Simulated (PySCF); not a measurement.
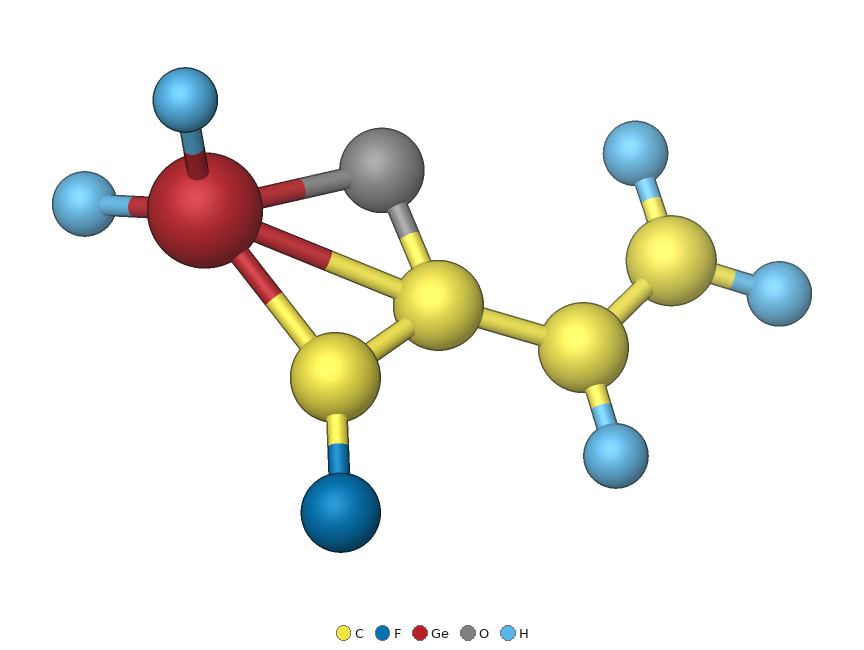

Computed geometry: GFN2-xTB optimisation. No frequency run is at hand to confirm it as a minimum. Level of theory: PBE0/def2-SVPD, gas phase (PySCF 2.14.0). Excitations: vertical, linear response.

What does the calculation give?

The species is C₄H₅FGeO.
- dipole moment: 1.37 D
- HOMO energy (Kohn–Sham orbital): −6.28 eV
- LUMO energy (Kohn–Sham orbital): −1.17 eV
- HOMO–LUMO gap: 5.11 eV
- mean static polarisability: 84.3 bohr³
- lowest vertical singlet excitation: 3.85 eV
- its oscillator strength: 0.002
- brightest of the 8 lowest singlets: 6.36 eV
- its oscillator strength: 0.34

The geometry is semi-empirical. Around Ge such bond lengths and angles can be off by a tenth of an ångström or more and by several degrees, and values that hang on the shape move with them.

Timing: the TDDFT PBE0/def2-SVPD run behind this (12 atoms in its input) took 89 s on one thread of Intel Xeon at 2.5 GHz, with a peak memory of 0.8 GiB. The host was shared with other jobs, which can slow a run.
